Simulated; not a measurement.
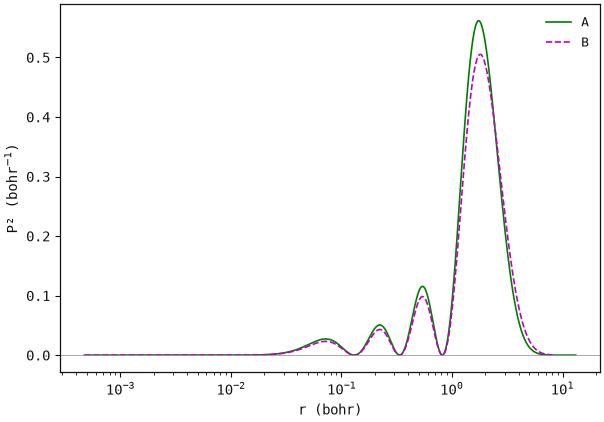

The Sg⁺ ion was computed in two configurations: [Rn] 5f14 6d3 7s1 7p1 (open shells shared over both j by 2j + 1); [Rn] 5f14 6d5 (open shells shared over both j by 2j + 1). Method: Dirac Kohn-Sham, PBE, spin-unpolarised, spherical densities, point nucleus; computed with the in-house radial solver.

The plot shows P² of the 6d5/2 orbital in both runs (large components where relativistic).

Question: Which curve belongs to which run?

Answer: A is [Rn] 5f14 6d3 7s1 7p1 (open shells shared over both j by 2j + 1) (⟨r⟩ = 2.18 bohr, eigenvalue −12.6 eV); B is [Rn] 5f14 6d5 (open shells shared over both j by 2j + 1) (⟨r⟩ = 2.35 bohr, eigenvalue −9.51 eV). The orbital is smaller where the other electrons screen the nucleus less.

Run times: of two timed runs behind this, the shorter took 0.25 s of wall time and the longer 0.27 s, on one thread (processor not recorded).
